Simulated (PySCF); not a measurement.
Run report: C$_{2}$H$_{6}$FNSi, excited-state calculation

- system: C$_{2}$H$_{6}$FNSi
- method: TDDFT PBE0/def2-SVPD, vertical, gas phase, core orbitals frozen in the response (PySCF 2.14.0)

The geometry comes from this level: GFN2-xTB, MD frame at 625 fs, 300 K. It belongs to a series of runs on one base structure; here: MD frame at 625 fs, 300 K.

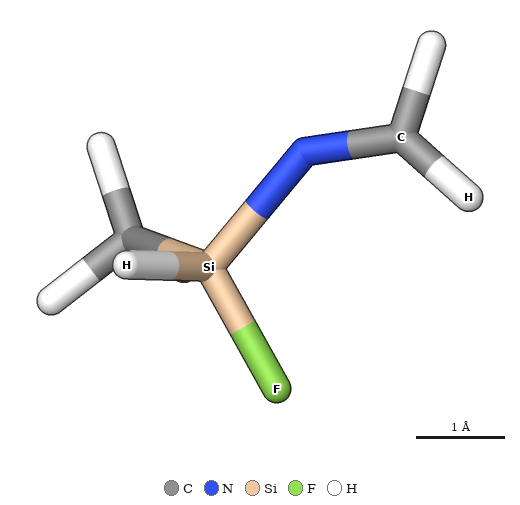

Fig. 1: The input geometry (stick view, seen at a tilt). Bond lengths as drawn: C–H 1.07 to 1.16 Å, C–N 1.21 Å, C–Si 1.90 Å, F–Si 1.59 Å, H–Si 1.46 Å and N–Si 1.75 Å.

## The input
```
{"job": {"kind": "uv", "xc": "PBE0", "basis": "def2-SVPD", "nstates": 5, "ntriplets": 0}, "charge": 0, "multiplicity": 1}
C     -1.447400    -1.504400     1.202400
N     -0.945800    -0.843800     0.319400
Si     0.345400    -0.991400    -0.850400
C      1.220400     0.689700    -1.030300
F      1.330000    -2.172500    -0.445900
H     -2.260000    -0.979000     1.746600
H     -1.156100    -2.419200     1.666700
H     -0.334400    -1.365100    -2.087600
H      2.008600     0.843200    -0.246800
H      1.827700     0.622200    -2.013300
H      0.571200     1.605700    -1.053900
```

The first line tells a small driver script what to run in PySCF; the rest is the geometry in Å.

Machine: 1 CPU thread, shared host.

Launched with:
```bash
OMP_NUM_THREADS=1 python <driver script> task.json out
```

## Output
```
coarse grid: 9664 points
cycle   1  E = -523.1921721303  dE =  3.374e-01  |g| = 5.952e-01  |ddm| = 4.393e+00
cycle   2  E = -523.1127689356  dE =  7.940e-02  |g| = 8.843e-01  |ddm| = 2.094e+00
cycle   3  E = -523.2619226602  dE = -1.492e-01  |g| = 8.845e-02  |ddm| = 1.386e+00
cycle   4  E = -523.2635326459  dE = -1.610e-03  |g| = 3.556e-02  |ddm| = 1.503e-01
cycle   5  E = -523.2637846393  dE = -2.520e-04  |g| = 1.234e-02  |ddm| = 6.244e-02
cycle   6  E = -523.2638146841  dE = -3.004e-05  |g| = 1.996e-03  |ddm| = 1.818e-02
cycle   7  E = -523.2638156108  dE = -9.267e-07  |g| = 3.966e-04  |ddm| = 2.840e-03
final grid: 89176 points
cycle   8  E = -523.3267126151  dE = -1.430e-05  |g| = 5.219e-03  |ddm| = 4.630e-02
cycle   9  E = -523.3267089535  dE =  3.662e-06  |g| = 6.580e-03  |ddm| = 1.816e-02
cycle  10  E = -523.3267195632  dE = -1.061e-05  |g| = 1.076e-03  |ddm| = 1.086e-02
cycle  11  E = -523.3267198075  dE = -2.443e-07  |g| = 1.518e-04  |ddm| = 1.487e-03
cycle  12  E = -523.3267198126  dE = -5.059e-09  |g| = 5.093e-05  |ddm| = 3.101e-04
cycle  13  E = -523.3267198132  dE = -5.577e-10  |g| = 1.715e-05  |ddm| = 9.333e-05
```

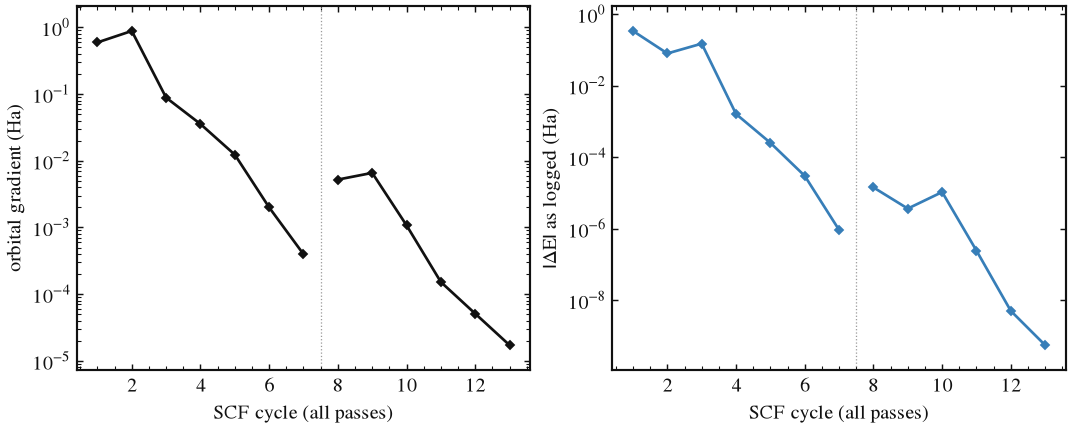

Fig. 2: Convergence of the self-consistent field: orbital gradient and size of the energy change against the SCF cycle. The dotted line marks the change from a coarse to the final integration grid. The first 7 cycles use a coarse grid, the final grid takes over at cycle 8, and the field converges after 13 cycles in all.

```
converged SCF energy = -523.3267198132

Static polarisability (au): isotropic 58.908, principal 47.796 52.675 76.253

Singlet excitations
state   eV       nm        f      main configurations
  1   3.9833    311.3   0.00028   H->L 0.98
  2   6.3343    195.7   0.00546   H->L+1 0.91
  3   6.9265    179.0   0.01059   H->L+2 0.84
  4   7.0925    174.8   0.00284   H->L+3 0.74, H-1->L 0.17
  5   7.2274    171.5   0.25491   H-1->L 0.77, H->L+3 0.15
```

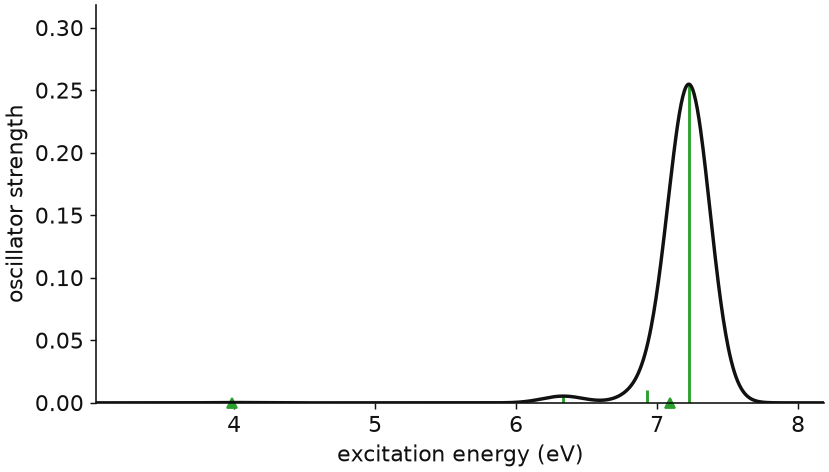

Fig. 3: Computed excitations as sticks (degenerate states added up, dark ones marked on the axis), with a Gaussian envelope of 0.35 eV full width at half maximum, scaled to the tallest. Of the 5 states the lowest lies at 3.98 eV (f = 0.000); the strongest line is at 7.23 eV, or 172 nm (f = 0.255).

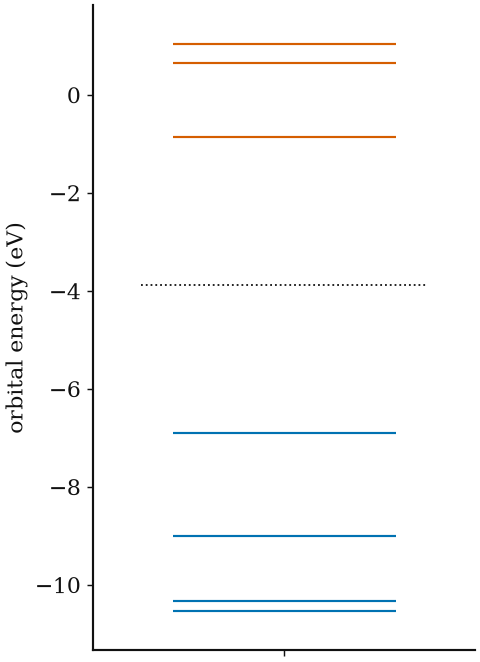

Fig. 4: Orbital energies near the frontier; the dotted line parts filled from empty levels, and levels within 0.02 eV of each other stand side by side. Highest filled −6.90 eV, lowest empty −0.85 eV, 6.05 eV apart.

## Summary

```tsv
quantity	value
outcome	converged
total energy	−523.326720 hartree
HOMO	−6.90 eV
LUMO	−0.85 eV
dipole moment	0.65 D
mean polarisability	58.91 a.u.
lowest excitation	3.98 eV
wall time	24 s
peak memory	0.68 GiB
```

Hardware used: one thread of Intel Xeon at 2.5 GHz. The machine was shared with other jobs.
